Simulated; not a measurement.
# Bands of honeycomb AlN monolayer along high-symmetry lines

Honeycomb AlN monolayer, a = 3.122 Å in the plane. These bands were taken from a PBE calculation by the program (a plane-wave cutoff of 420 eV and 18 × 18 × 1 k-points). Zero is the top of the valence band.

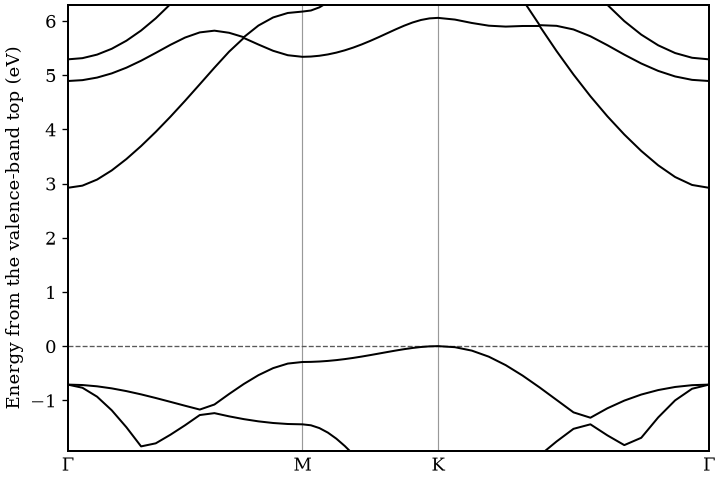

**Where on the path is the highest filled state?** At K.

**Where does the lowest empty state lie?** At Γ.

**Is the gap on this path direct, and how large is it?** Indirect, 2.92 eV; the smallest vertical gap is 3.63 eV.

PBE as a rule gives too small a gap, so the measured one is probably larger.

Run time: 2.3 s on 2 threads of AMD EPYC 9R14 (Zen 4), shared host (SCF, bands and DOS, PBE-D3(BJ), AlN, 2 atoms, k-mesh 18×18×1, cutoff 420 eV).
